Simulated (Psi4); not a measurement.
**Run report: SiNH$_{4}$ (charge +1), single-point calculation**

The run: single-point calculation of SiNH$_{4}$, charge +1. Method and program: BP86/def2-SVP, RKS (Psi4 1.11).

The run did not end well. The geometry is that of the parent species in another charge or spin state. The geometry comes from this level: PBE0-D4/def2-TZVP.

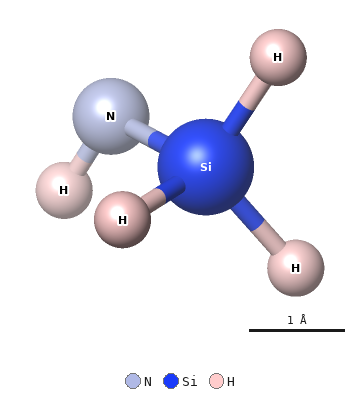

The structure as given in the input (ball-and-stick view, seen at a tilt).

### What the run reported

| quantity | value |
| --- | --- |
| outcome | not converged |
| hardware | 1 thread of Intel Xeon @ 2.50GHz (Skylake/Cascade Lake), 16 GiB of memory available, shared host |
| wall time | 56 s |
| peak memory | 0.7 GiB |

The run did not converge: “psi4.driver.p4util.exceptions.SCFConvergenceError: Could not converge SCF iterations in 100 iterations.” Its last values are not results.

### Input (job.py)
```python
import psi4

psi4.set_memory('1600 MB')
psi4.set_num_threads(1)
psi4.set_output_file('psi4.out', False)

molecule = psi4.geometry("""
1 1
N      1.11890684    -1.57829926     1.71870591
Si    -0.38493721     0.65686880    -0.20786987
H      1.74383927    -3.10047365     0.70430093
H     -2.47667506    -0.53346968    -1.67335248
H      1.49193878     1.72305228    -2.01992825
H     -1.41370411     2.71137904     1.39121637
units au
symmetry c1
""")

psi4.set_options(dict(basis='def2-SVP', puream=True, scf_type='pk', dft_radial_points=99, dft_spherical_points=590))

e_tot, wfn = psi4.energy("bp86", return_wfn=True)
print(f'total energy {e_tot:.8f} hartree = {e_tot * 27.211386:.5f} eV')
for k, v in sorted(psi4.core.scalar_variables().items()):
    print(f'{k:45s} {v:18.10f}')
```

Command:
```bash
python job.py
```

### The program's output
```
Psi4 1.11 release

   => Loading Basis Set <=

    Name: DEF2-SVP
    Role: ORBITAL
    Keyword: BASIS

         ---------------------------------------------------------
                                   SCF
                              RKS Reference
                        1 Threads,   1525 MiB Core
         ---------------------------------------------------------

  ==> Geometry <==

    Molecular point group: c1
    Full point group: C1

    Geometry (in Bohr), charge = 1, multiplicity = 1:

       Center              X                  Y                   Z               Mass
    ------------   -----------------  -----------------  -----------------  -----------------
         N            1.026776172456    -1.514899197369     1.357026501987    14.003074004430
         SI          -0.477067877544     0.720268862631    -0.569549278013    27.976926534650
         H            1.651708602456    -3.037073587369     0.342621521987     1.007825032230
         H           -2.568805727544    -0.470069617369    -2.035031888013     1.007825032230
         H            1.399808112456     1.786452342631    -2.381607658013     1.007825032230
         H           -1.505834777544     2.774779102631     1.029536961987     1.007825032230

  Running in c1 symmetry.

  Rotational constants: A =      2.49779  B =      0.44813  C =      0.43841 [cm^-1]
  Rotational constants: A =  74881.95151  B =  13434.67645  C =  13143.31200 [MHz]
  Nuclear repulsion =   56.674425183042295

  Charge       = 1
  Multiplicity = 1
  Electrons    = 24
  Nalpha       = 12
  Nbeta        = 12

  ==> Algorithm <==

  SCF Algorithm Type is PK.
  DIIS enabled.
  MOM disabled.
  Fractional occupation disabled.
  Guess Type is SAD.
  Energy threshold   = 1.00e-06
  Density threshold  = 1.00e-06
  Integral threshold = 1.00e-12

  ==> Primary Basis <==

  Basis Set: DEF2-SVP
    Blend: DEF2-SVP
    Number of shells: 26
    Number of basis functions: 52
    Number of Cartesian functions: 54
    Spherical Harmonics?: true
    Max angular momentum: 2

  ==> DFT Potential <==

   => LibXC <=

    Version 7.1.2

   => Composite Functional: BP86 <=

    BP86 GGA Exchange-Correlation Functional

    Deriv               =              1
    GGA                 =           TRUE
    Meta                =          FALSE

    Exchange Hybrid     =          FALSE
    MP2 Hybrid          =          FALSE

   => Exchange Functionals <=

    1.0000     XC_GGA_X_B88

   => Correlation Functionals <=

    1.0000     XC_GGA_C_P86

   => LibXC Density Thresholds  <==

    XC_GGA_C_P86:  1.00E-15
    XC_GGA_X_B88:  1.00E-15

   => Molecular Quadrature <=

    Radial Scheme          =       TREUTLER
    Pruning Scheme         =           NONE
    Nuclear Scheme         =       TREUTLER

    Blocking Scheme        =         OCTREE
    BS radius alpha        =              1
    Pruning alpha          =              1
    Radial Points          =             99
    Spherical Points       =            590
    Total Points           =         335241
    Total Blocks           =           2430
    Max Points             =            256
    Max Functions          =             52
    Weights Tolerance      =       1.00E-15

  ==> Integral Setup <==

  Using in-core PK algorithm.
   Calculation information:
      Number of atoms:                   6
      Number of AO shells:              26
      Number of primitives:             50
      Number of atomic orbitals:        54
      Number of basis functions:        52

      Integral cutoff                 1.00e-12
      Number of threads:                 1

  Performing in-core PK
  Using 1900262 doubles for integral storage.
  We computed 61379 shell quartets total.
  Whereas there are 61776 unique shell quartets.

  ==> DiskJK: Disk-Based J/K Matrices <==

    J tasked:                  Yes
    K tasked:                   No
    wK tasked:                  No
    Memory [MiB]:              681
    Schwarz Cutoff:          1E-12

  Cached 100.0% of DFT collocation blocks in 0.452 [GiB].

  Minimum eigenvalue in the overlap matrix is 1.2682683917E-02.
  Reciprocal condition number of the overlap matrix is 2.9219898701E-03.
    Using symmetric orthogonalization.

  ==> Pre-Iterations <==

  SCF Guess: Superposition of Atomic Densities via on-the-fly atomic UHF (no occupation information).

   -------------------------
    Irrep   Nso     Nmo
   -------------------------
     A         52      52
   -------------------------
    Total      52      52
   -------------------------

  ==> Iterations <==

                        Total Energy        Delta E     RMS |[F,P]|

   @RKS iter SAD:  -346.03386282411071   -3.46034e+02   0.00000e+00
   @RKS iter   1:  -346.02412738191703    9.73544e-03   5.59420e-03 ADIIS/DIIS
   @RKS iter   2:  -345.83200729349483    1.92120e-01   9.83777e-03 ADIIS/DIIS
   @RKS iter   3:  -345.79290195771097    3.91053e-02   1.05836e-02 ADIIS/DIIS
   @RKS iter   4:  -346.03758016374013   -2.44678e-01   3.36883e-03 ADIIS/DIIS
   @RKS iter   5:  -345.99478446074289    4.27957e-02   4.11806e-03 ADIIS/DIIS
   @RKS iter   6:  -346.03692766179728   -4.21432e-02   3.34901e-03 ADIIS/DIIS
   @RKS iter   7:  -346.05945114508438   -2.25235e-02   1.61272e-03 ADIIS/DIIS
   @RKS iter   8:  -346.06457757404849   -5.12643e-03   8.71756e-04 ADIIS/DIIS
   @RKS iter   9:  -346.06593247521766   -1.35490e-03   7.43799e-04 ADIIS/DIIS
[... 81 lines of further cycles ...]
   @RKS iter  91:  -345.94346524405904    1.22406e-01   5.41735e-03 ADIIS/DIIS
   @RKS iter  92:  -346.03904041656114   -9.55752e-02   2.26053e-03 ADIIS/DIIS
   @RKS iter  93:  -345.98638994204867    5.26505e-02   4.03678e-03 ADIIS/DIIS
   @RKS iter  94:  -346.06766914450390   -8.12792e-02   1.98528e-04 ADIIS/DIIS
   @RKS iter  95:  -346.05074068583451    1.69285e-02   1.76002e-03 ADIIS/DIIS
   @RKS iter  96:  -346.06365620141656   -1.29155e-02   8.49589e-04 ADIIS/DIIS
   @RKS iter  97:  -345.93748609822609    1.26170e-01   5.71524e-03 ADIIS/DIIS
   @RKS iter  98:  -345.94535444731719   -7.86835e-03   5.49296e-03 ADIIS/DIIS
   @RKS iter  99:  -346.00566817415518   -6.03137e-02   3.59412e-03 ADIIS/DIIS
   @RKS iter 100:  -346.06720016192060   -6.15320e-02   3.44455e-04 ADIIS/DIIS

PsiException: Could not converge SCF iterations in 100 iterations.

  Failed to converge.
```

### Standard output
```
Traceback (most recent call last):
  [frames left out]
psi4.driver.p4util.exceptions.SCFConvergenceError: Could not converge SCF iterations in 100 iterations.
```
